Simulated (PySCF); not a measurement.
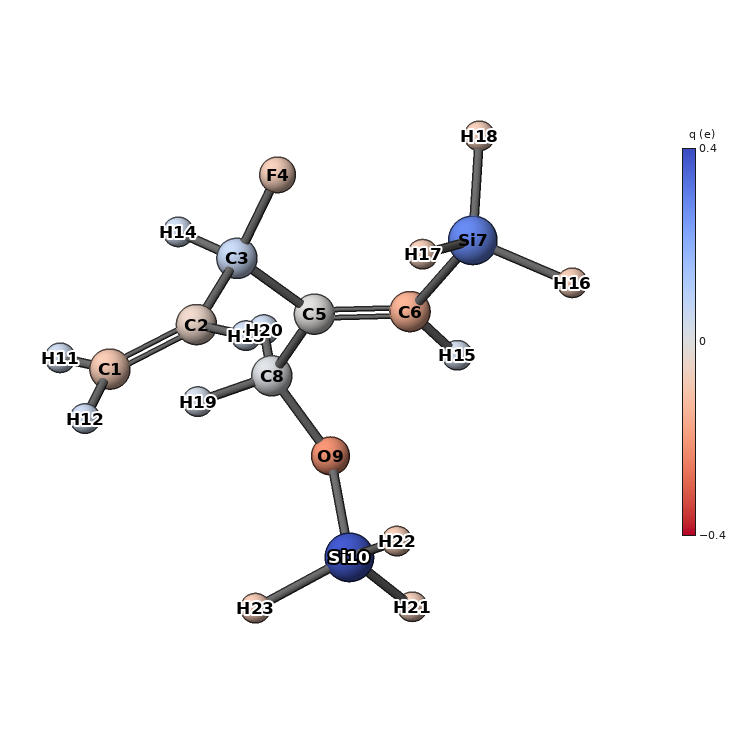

Atoms are coloured by their Hirshfeld charges. The computed structure is the end point of a GFN2-xTB optimisation. No frequency run is at hand to confirm it as a minimum. Level of theory: PBE0/pcSseg-1, gas phase (PySCF 2.14.0).

Which atom carries the highest charge (most positive or least negative)?

Answer. Si10 (0.38 e).

And the lowest?

Answer. O9 (−0.21 e).

List the Hirshfeld charges.

```
atom  value (e)
  C1      −0.09
  C2      −0.04
  C3       0.07
  F4      −0.08
  C5      −0.01
  C6      −0.15
 Si7       0.29
  C8       0.01
  O9      −0.21
Si10       0.38
 H11       0.05
 H12       0.05
 H13       0.05
 H14       0.05
 H15       0.04
 H16      −0.09
 H17      −0.08
 H18      −0.08
 H19       0.03
 H20       0.05
 H21      −0.08
 H22      −0.08
 H23      −0.09
```

The geometry is semi-empirical. Around Si such bond lengths and angles can be off by a tenth of an ångström or more and by several degrees, and values that hang on the shape move with them.

Cost: the PBE0/pcSseg-1 NMR shielding run behind this (23 atoms in its input) needed 2.1 min of wall time on one thread of Arm Neoverse N1, with a peak memory of 1.2 GiB. The host was shared with other jobs, which can slow a run.
